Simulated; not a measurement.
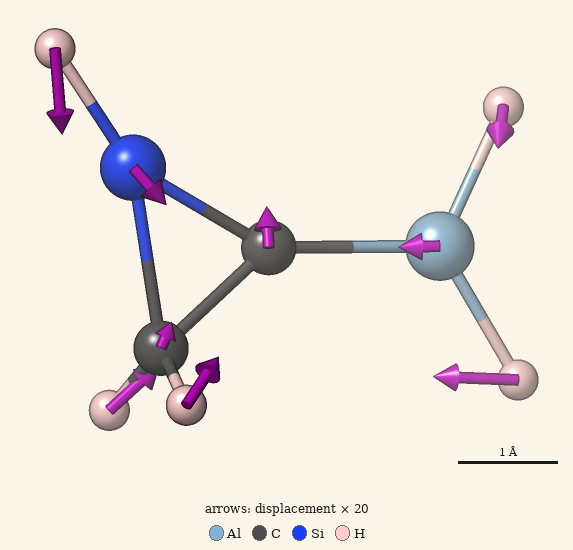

A relaxation of C$_{2}$H$_{5}$AlSi. The starting structure is drawn; purple arrows show the displacements, 20 times their true length. The two geometries are superimposed by the best rigid fit.

The picture is a ball-and-stick view, seen at a tilt.



The calculation used RKS PBE0-D4/def2-TZVP. Settings: force threshold 0.005 eV/Å; at most 200 steps.

Q: What happened in the run?

A: The largest moves after the best rigid fit, 0.046 Å, are those of H atoms. Largest moves by element: H 0.046 Å, Si 0.026 Å, C 0.022 Å, Al 0.021 Å. Near-neighbour distances that change, for instance: C–Si 1.861 → 1.827 Å, C–Si 1.717 → 1.685 Å, Al–C 1.917 → 1.896 Å, C–H 1.109 → 1.089 Å. The energy falls by 4.46 kJ/mol in 6 accepted moves (7 points after the start). Largest force component: 0.84 eV/Å at the start, 0.0042 eV/Å at the end. The line search rejected the trial step at point 4 of the run, counted from 0. Cost: 28 s on 2 threads of AMD EPYC 7B13 (shared host).
